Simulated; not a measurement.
# AsAu: one candidate structure

Where does AsAu go from the start given, FeSi (B20) type (P2_13, No. 198)?

Computed with an electronic-structure code (DFT PBE, scalar-relativistic, plane waves, PAW, unless a step's input says otherwise).

**1. The structure to begin with**

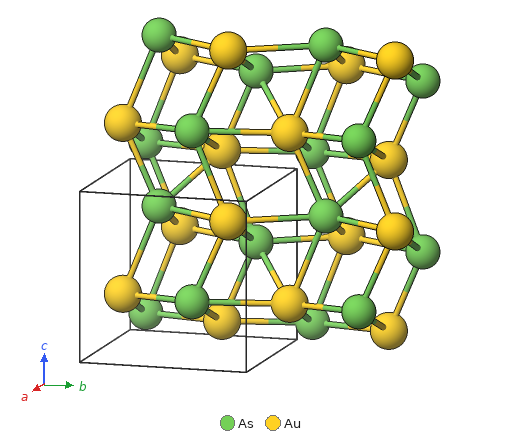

Start, viewed slightly off an axis; arsenic green, gold amber. 1×2×2 cells are drawn.

As a file:

```cif
data_structure
_symmetry_space_group_name_H-M 'P 1'
_symmetry_Int_Tables_number 1
_cell_length_a 5.2501
_cell_length_b 5.2501
_cell_length_c 5.2501
_cell_angle_alpha 90.000
_cell_angle_beta 90.000
_cell_angle_gamma 90.000
_cell_volume 144.71
loop_
_atom_site_label
_atom_site_type_symbol
_atom_site_fract_x
_atom_site_fract_y
_atom_site_fract_z
_atom_site_occupancy
As1 As 0.13400 0.13400 0.13400 1
As2 As 0.36600 0.86600 0.63400 1
As3 As 0.63400 0.36600 0.86600 1
As4 As 0.86600 0.63400 0.36600 1
Au1 Au 0.84450 0.84450 0.84450 1
Au2 Au 0.65550 0.15550 0.34450 1
Au3 Au 0.34450 0.65550 0.15550 1
Au4 Au 0.15550 0.34450 0.65550 1
```

This is candidate A: FeSi (B20) type (P2_13, No. 198).

**2. A first look at the start (candidate A)**

File input.yaml:

```yaml
crystal:
  lattice:
    - [5.2500712079, 0.0, 0.0]
    - [0.0, 5.2500712079, 0.0]
    - [0.0, 0.0, 5.2500712079]
  atoms:
    - { symbol: As, position: [0.134, 0.134, 0.134] }
    - { symbol: As, position: [0.366, 0.866, 0.634] }
    - { symbol: As, position: [0.634, 0.366, 0.866] }
    - { symbol: As, position: [0.866, 0.634, 0.366] }
    - { symbol: Au, position: [0.8445, 0.8445, 0.8445] }
    - { symbol: Au, position: [0.6555, 0.1555, 0.3445] }
    - { symbol: Au, position: [0.3445, 0.6555, 0.1555] }
    - { symbol: Au, position: [0.1555, 0.3445, 0.6555] }
basis:
  ecutwfc: 420
kpoints:
  mp_grid: { grid: [4, 4, 4] }
hamiltonian:
  xc: pbe
scf:
  occupations: { method: gaussian, width: 0.1 }
  lower_state_search: "off"
output:
  forces: true
  stress: true
  eigenvalues: true
```

Started as:

```bash
$ dft run input.yaml --threads 1 --pin off --max-ram 2560MiB --backend cpu --events-out ev --progress --plain --runs-dir out
```

What it wrote, cut to the lines that bear on the results:

```text
[...]
SCF converged after 7 iterations
Free energy (F): -72018.898286 eV
[...]
E sigma→0 (E₀):  -72018.884589 eV
Entropy (-TS):   -0.027393 eV (-3.424 meV/atom)
Fermi energy:    16.620757 eV
[...]
--- Forces (eV/Å), atoms counted from 1 ---
  atom   1  As     0.11638317     0.11638317     0.11638317
  atom   2  As    -0.11638317    -0.11638317     0.11638317
  atom   3  As     0.11638317    -0.11638317    -0.11638317
  atom   4  As    -0.11638317     0.11638317    -0.11638317
  atom   5  Au    -0.23430612    -0.23430612    -0.23430612
  atom   6  Au     0.23430612     0.23430612    -0.23430612
  atom   7  Au    -0.23430612     0.23430612     0.23430612
  atom   8  Au     0.23430612    -0.23430612     0.23430612
[...]
--- Stress (GPa, compression-positive) ---
        9.274605       0.000000      -0.000000
        0.000000       9.274605      -0.000000
       -0.000000       0.000000       9.274605
  P = ⅓ Tr σ = 9.2746 GPa (92.746 kbar)
--- Band table (eV; the first three rows and the last of 11) ---
[...]
```

Run time: 4.6 s. Hardware: 1 thread of Intel Xeon 6975P-C (Granite Rapids), shared host; peak memory 0.44 GiB.

Read-out: pressure 9.3 GPa, largest force 0.41 eV/Å, gap on this mesh none (metal). Stress or forces are large, so a loose relaxation on a coarse mesh comes first.

(Continued in part 2 of 4.)
